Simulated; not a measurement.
# GeF₂, GeCl₂, GeBr₂ and GeI₂ side by side

GeF₂, GeCl₂, GeBr₂ and GeI₂ in single layers of one structure, each computed with PBE. They differ in one element alone, F, Cl, Br and I, which stand in one column of the periodic table. Each panel has its zero at its own valence-band top.

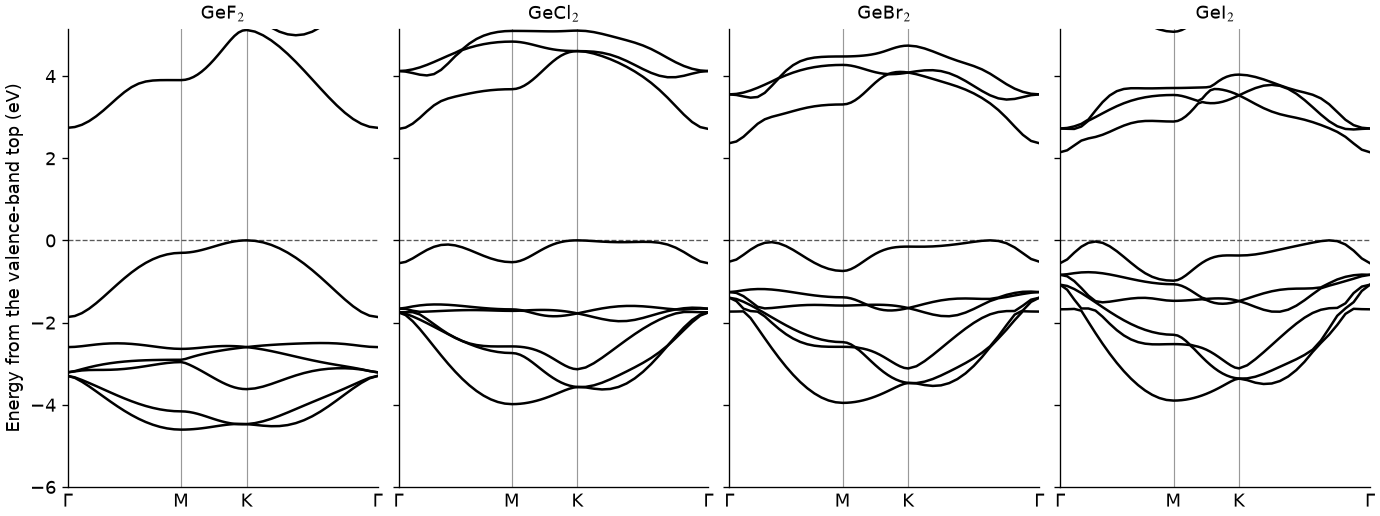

```
compound  a (Å)  gap on the path (eV)      kind                                     valence top  conduction bottom
    GeF₂   3.60                  2.74  indirect                                               K                  Γ
   GeCl₂   3.89                  2.71  indirect                                               K                  Γ
   GeBr₂   4.00                  2.36  indirect  between Γ and K (about 38 % of the way from Γ)                  Γ
    GeI₂   4.22                  2.14  indirect  between Γ and K (about 31 % of the way from Γ)                  Γ
```

From GeF₂ to GeI₂ the gap falls at each step, from 2.74 to 2.14 eV. All four gaps are indirect on this path. Spin–orbit coupling is left out, which matters most for the heaviest of them.

Run times and hardware (SCF, bands and DOS, PBE-D3(BJ), 3 atoms, cutoff 420 eV), on shared hosts:

| formula | k-mesh | hardware | wall time |
| --- | --- | --- | --- |
| GeF2 | 24×24×1 | 2 threads of Arm Neoverse V2 | 14 s |
| GeCl2 | 18×18×1 | 2 threads of Arm Neoverse V1 | 19 s |
| GeBr2 | 18×18×1 | 2 threads of Arm Neoverse V2 | 14 s |
| GeI2 | 12×12×1 | 2 threads of Arm Neoverse V1 | 22 s |
